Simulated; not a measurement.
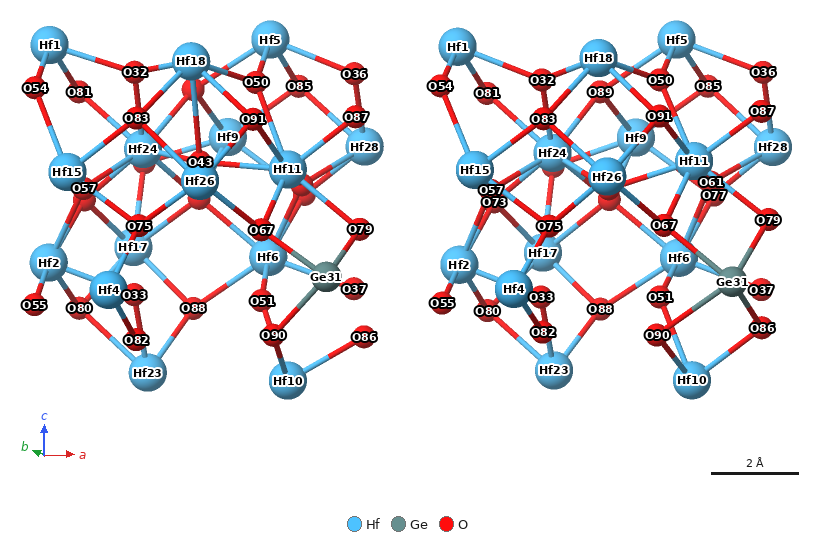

Two geometries of a defect cell of composition Hf30GeO64, drawn at one scale. One is the start of a relaxation, the other its converged end. Style: ball-and-stick. Shown: the atoms within 5.0 Å of the atom that moves most (axes of the cell of the calculation (origin shifted)), slightly off an axis.

The calculation used DFT, PBEsol, PAW, plane waves. Set-up: plane-wave cutoff 420 eV; k-point mesh 1 × 1 × 1; mesh shifted by (0.25, 0.25, 0.25); collinear spin; atoms relaxed in a fixed cell; force threshold 0.03 eV/Å; at most 80 steps.

### Which one is relaxed?

The left one is the relaxed one. The largest move is that of an O atom, 0.67 Å roughly along [0 −1 3]. By element the largest moves are O 0.67 Å, Ge 0.27 Å, Hf 0.20 Å. The cell doesn't change. Near-neighbour distances that change, for instance: Ge–O 2.137 → 2.880 Å, Hf–O 3.351 → 2.609 Å, Ge–O 2.243 → 1.971 Å, Ge–O 2.088 → 1.911 Å. New bonds form, among them: Hf–O (3.35 → 2.61 Å). Bonds break, among them: Ge–O (2.14 → 2.88 Å). Bond angles that change, for instance: Hf–O–Hf 123.9° → 136.3°, Hf–O–Hf 129.9° → 140.9°, Hf–O–Hf 127.6° → 135.7°. The energy falls by 3.112 eV per cell of the calculation in 12 geometry steps. The largest force component goes from 2.1 to 0.018 eV/Å.

Time and hardware: the PBEsol relaxation behind this (95 atoms in its input) needed 26 s on one NVIDIA GB200 GPU, with 8 threads of Arm Neoverse V2. Command: `dft run in.yaml --threads 8 --pin off --max-ram 118750MiB --runs-dir r --events-out ev --progress --plain --backend cuda --devices 0, --max-vram 170GiB`. The host was shared with other jobs. The program was a development build.
